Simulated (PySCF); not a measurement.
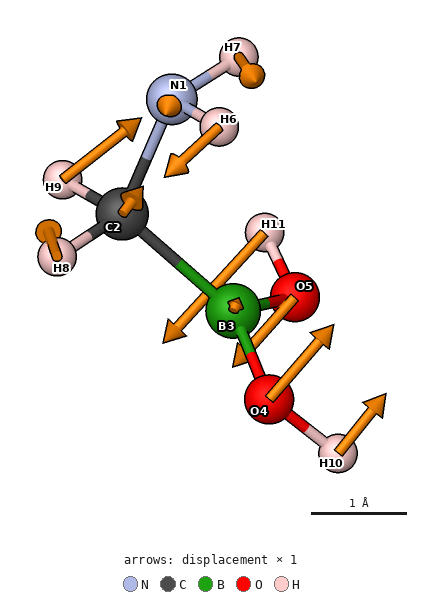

A relaxation of CH6BNO2. The starting structure is drawn; orange arrows show the displacements, at their true length. The two geometries are superimposed by the best rigid fit.

Style: ball-and-stick. Shown from a free direction.

The start comes from GFN2-xTB. Its atoms were then displaced at random by about 0.01 Å.

Level of theory: PBE0-D3(BJ)/def2-SVP geometry optimisation, gas phase (PySCF 2.14.0, density-fitted response routines). 

Question: Atoms of which element are displaced furthest, and by how much?

Answer: Hydrogen: up to 1.60 Å, against 1.06 Å for oxygen.

Question: Describe the change and its energy.

Answer: H11 moves most after the best rigid fit: 1.60 Å. By element the largest moves are H 1.60 Å, O 1.06 Å, C 0.44 Å, N 0.37 Å, B 0.18 Å. Among the contacts that change: C2–B3 1.626 → 1.585 Å, B3–O4 1.318 → 1.359 Å, N1–C2 1.489 → 1.460 Å, O4–H10 0.987 → 0.964 Å. Bond angles that change, for instance: N1–C2–H8 104.5° → 108.7°, N1–C2–B3 113.4° → 117.5°, B3–O5–H11 117.2° → 113.2°. Among other motions, groups turn about C2–B3 by about 90°. The energy falls by 5.29 kcal/mol in 23 geometry steps. Cost: 76 s on 1 thread of Arm Neoverse V1 (shared host).
